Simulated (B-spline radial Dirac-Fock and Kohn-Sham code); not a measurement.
Neutral Mc. Method: Dirac partial waves in the static Dirac–Fock field with Furness–McCarthy exchange, no polarisation or absorption (computed with a radial B-spline solver).

What should this plot look like? Integrated elastic and transport cross sections for electrons against energy.

The elastic and first transport cross sections are 51.1 and 15.0 bohr² at 64.6 eV, 6.39 and 0.633 bohr² at 4.86 keV and 1.09 and 0.00668 bohr² at 130 keV. Their ratio goes from 3.4 through a lowest value of 2.8 at 97.7 eV and then grows to 160 as the scattering turns forward. The model is rough under about 200 eV.

The result:

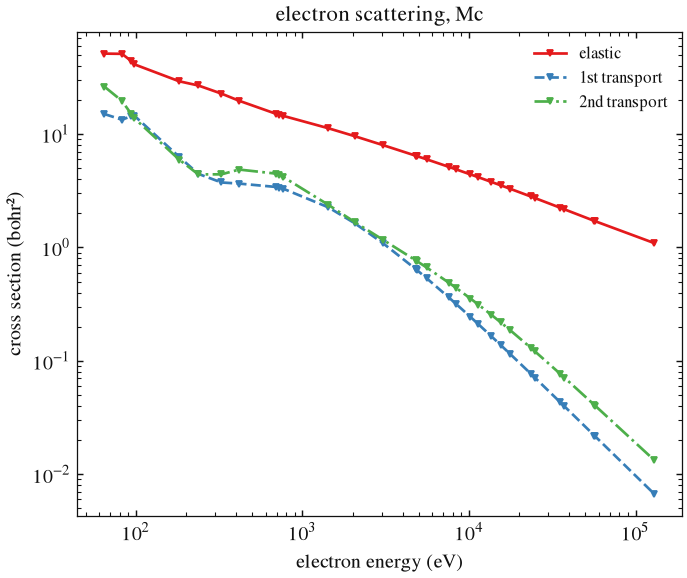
